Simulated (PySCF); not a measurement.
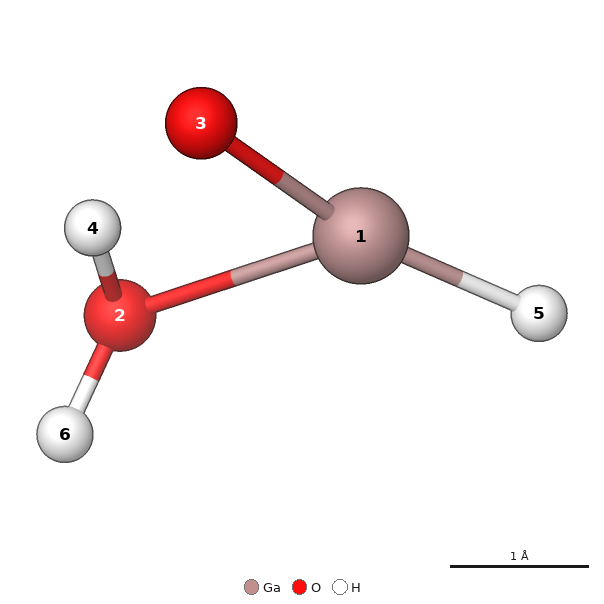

Orthographic view with a scale bar. Computed geometry: PBE0-D4/def2-TZVP saddle-point search.

Write Cartesian coordinates in Å in the frame of the picture: x to the right, y up, z towards the viewer, origin at the mean of the atomic positions.

```xyz
6
GaH3O2
Ga   0.96   0.29   0.25
O   -0.80  -0.29  -0.69
O   -0.21   1.11   1.17
H   -1.00   0.34   0.17
H    2.26  -0.28  -0.32
H   -1.20  -1.16  -0.59
```

Run time: the run behind this (6 atoms in its input) took 37 s of wall time on 4 threads of Intel Xeon Platinum 8581C. The host was shared with other jobs, which can slow a run.
